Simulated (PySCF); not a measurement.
**NMR shielding calculation, with input and output: C5H5FN2**

- system: C5H5FN2
- method: GIAO HF/pcseg-1 NMR shielding, non-relativistic, gas phase (PySCF 2.14.0)

The geometry comes from this level: GFN2-xTB. It belongs to a series of runs on one base structure; here: HF/pcseg-1; grid level 4; conv 1e-06. Figures and captions count atoms from 1; the log counts them from 0 in places.

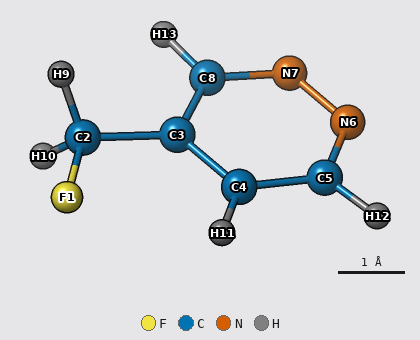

The structure as given in the input (ball-and-stick view, seen at a tilt; atoms are numbered from 1 in the order of the input).

The input:
```
{"job": {"kind": "nmr", "xc": "HF", "basis": "pcseg-1", "pop": true, "grid": 4, "scf": {"conv": 1e-06}}, "charge": 0, "multiplicity": 1}
F     -2.209188    -0.702662     1.188071
C     -1.838935     0.011753     0.080329
C     -0.349452     0.059813    -0.073785
C      0.518672    -0.553649     0.811533
C      1.881805    -0.428782     0.547422
N      2.353303     0.234781    -0.488418
N      1.540148     0.812474    -1.321126
C      0.238907     0.744173    -1.144910
H     -2.251755     1.021103     0.196807
H     -2.305439    -0.473914    -0.785309
H      0.154137    -1.102093     1.666263
H      2.624921    -0.877523     1.190815
H     -0.361511     1.255013    -1.885423
```

The first line tells a small driver script what to run in PySCF; the rest is the geometry in Å.

Run as:
```bash
OMP_NUM_THREADS=1 python <driver script> task.json out
```

The program's output:
```
final grid: 306168 points
cycle   1  E = -400.2697592809  dE =  2.264e+00  |g| = 7.108e-01  |ddm| = 3.980e+00
cycle   2  E = -400.3867675580  dE = -1.170e-01  |g| = 3.655e-01  |ddm| = 9.660e-01
cycle   3  E = -400.4133604296  dE = -2.659e-02  |g| = 9.788e-02  |ddm| = 4.382e-01
cycle   4  E = -400.4161256550  dE = -2.765e-03  |g| = 3.486e-02  |ddm| = 1.444e-01
cycle   5  E = -400.4164718724  dE = -3.462e-04  |g| = 7.835e-03  |ddm| = 6.217e-02
cycle   6  E = -400.4165001249  dE = -2.825e-05  |g| = 4.270e-03  |ddm| = 1.495e-02
cycle   7  E = -400.4165078684  dE = -7.744e-06  |g| = 1.192e-03  |ddm| = 9.383e-03
cycle   8  E = -400.4165089296  dE = -1.061e-06  |g| = 3.918e-04  |ddm| = 3.467e-03
cycle   9  E = -400.4165090517  dE = -1.220e-07  |g| = 1.770e-04  |ddm| = 9.218e-04
converged SCF energy = -400.4165090517

GIAO shielding tensors (ppm)
atom      isotropic    diamagn.    paramagn.     s11        s22        s33       span
  0 F      469.121     473.617      -4.496    429.958    471.684    505.721     75.763
  1 C      126.000     230.203    -104.204     92.490    105.603    179.906     87.416
  2 C       50.167     269.334    -219.167    -66.710     29.971    187.241    253.951
  3 C       69.973     251.506    -181.533    -53.296     57.429    205.786    259.082
  4 C       40.451     248.241    -207.791   -101.291     51.685    170.958    272.249
  5 N     -195.497     319.790    -515.287   -633.899   -230.321    277.729    911.628
  6 N     -203.498     320.297    -523.795   -651.516   -239.041    280.064    931.581
  7 C       46.358     245.019    -198.661    -91.769     61.125    169.717    261.486
  8 H       26.539      26.775      -0.236     21.131     27.255     31.233     10.102
  9 H       26.539      26.771      -0.232     21.131     27.254     31.232     10.101
 10 H       24.345      31.894      -7.550     20.250     22.890     29.895      9.645
 11 H       22.655      29.117      -6.463     19.720     20.375     27.869      8.149
 12 H       22.912      30.483      -7.571     19.685     19.930     29.122      9.437
```

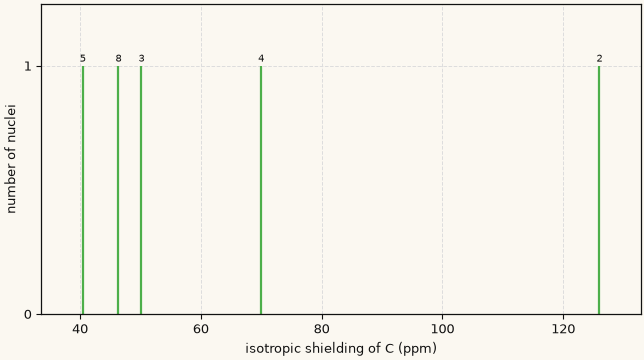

Isotropic shieldings of the carbon nuclei in this fixed geometry, labelled by atom number; shielding grows to the right, so chemical shift grows to the left. The least shielded is C5 (40.5 ppm), the most shielded C2 (126.0 ppm).

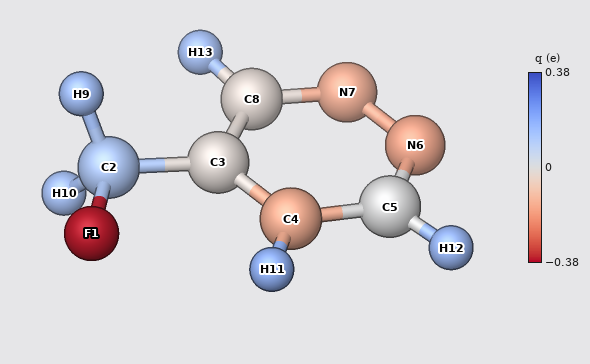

IAO charges, as the colour of each atom (ball-and-stick view, seen at a tilt; atoms are numbered from 1 in the order of the input). By element: F −0.36, C −0.15 to +0.11, N −0.17 to −0.16 and H +0.14 to +0.17 e.

Key numbers:

| quantity | value |
| --- | --- |
| outcome | converged |
| total energy | −400.416509 hartree |
| HOMO | −10.71 eV |
| LUMO | 2.22 eV |
| dipole moment | 3.31 D |
| isotropic shielding, F | 469.1 ppm |
| isotropic shielding, C | 40.5 to 126.0 ppm |
| isotropic shielding, N | −203.5 to −195.5 ppm |
| isotropic shielding, H | 22.7 to 26.5 ppm |
| hardware | 1 CPU thread, shared host |
| wall time | 5.3 s |
| peak memory | 0.65 GiB |

Settings chosen away from the usual ones: HF/pcseg-1; grid level 4; conv 1e-06.

Hardware used: one thread of Arm Neoverse V2. The machine was shared with other jobs.
